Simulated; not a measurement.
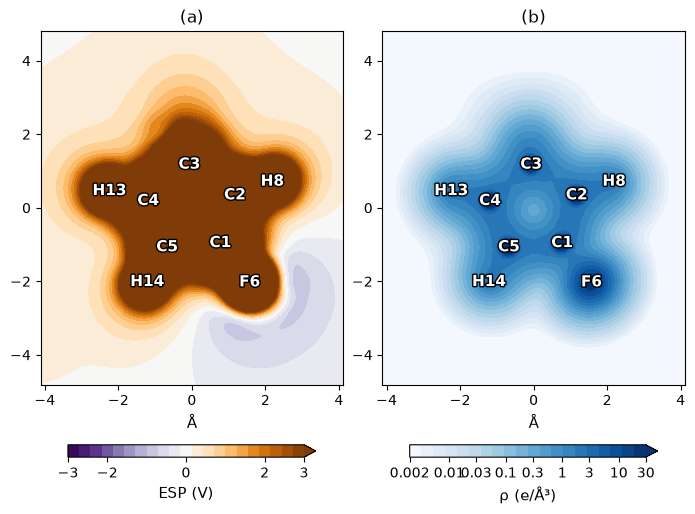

C$_{5}$H$_{7}$FSi. (a) electrostatic potential; (b) electron density on the plane of atoms C2, C1 and C5.

Geometry: B3LYP-D3(BJ)/def2-SVP.

Method: isolated molecule in a Gaussian basis; Kohn-Sham density functional theory, functional PBE0.

```json
{"atom": "C", "x (Å)": "-0.2324", "y (Å)": "0.8726", "z (Å)": "1.1130"}
{"atom": "C", "x (Å)": "0.1343", "y (Å)": "-0.2957", "z (Å)": "0.5282"}
{"atom": "C", "x (Å)": "0.1433", "y (Å)": "-0.0601", "z (Å)": "-0.9487"}
{"atom": "C", "x (Å)": "-0.1644", "y (Å)": "1.3965", "z (Å)": "-1.0956"}
{"atom": "C", "x (Å)": "-0.4231", "y (Å)": "1.9242", "z (Å)": "0.1298"}
{"atom": "F", "x (Å)": "-0.4164", "y (Å)": "1.0808", "z (Å)": "2.4166"}
{"atom": "Si", "x (Å)": "-1.3068", "y (Å)": "-1.0495", "z (Å)": "-1.7211"}
{"atom": "H", "x (Å)": "0.3429", "y (Å)": "-1.2405", "z (Å)": "1.0267"}
{"atom": "H", "x (Å)": "1.0600", "y (Å)": "-0.3875", "z (Å)": "-1.4705"}
{"atom": "H", "x (Å)": "-1.0753", "y (Å)": "-2.5087", "z (Å)": "-1.5147"}
{"atom": "H", "x (Å)": "-2.5771", "y (Å)": "-0.6343", "z (Å)": "-1.0688"}
{"atom": "H", "x (Å)": "-1.3736", "y (Å)": "-0.7848", "z (Å)": "-3.1889"}
{"atom": "H", "x (Å)": "-0.2061", "y (Å)": "1.9183", "z (Å)": "-2.0521"}
{"atom": "H", "x (Å)": "-0.7249", "y (Å)": "2.9440", "z (Å)": "0.3684"}
```

What do the fields say about this system?

Answer. The section cuts through C, F and H sites. C–F (1.33 Å): ρ at the midpoint is about 2.3 e/Å³. C–C (1.36 Å): ρ at the midpoint is about 2.2 e/Å³. C–H (1.09 Å): the density is about 2 e/Å³ at the midpoint. C–C (1.45 Å): ρ is about 1.9 e/Å³ halfway. C–C (1.50 Å): the density is about 1.7 e/Å³ at the midpoint. Outside the dense part of the molecule the potential is most negative (−0.9 V) near F6.

The run behind this (14 atoms in its input) took 20 s of wall time on 2 threads of AMD EPYC (Zen 3). Launch command: `dft run input.yaml --threads 2 --pin off --max-ram 5220MiB --events-out events.jsonl --progress --plain --runs-dir runs`. The host was shared, and the program was a development build.
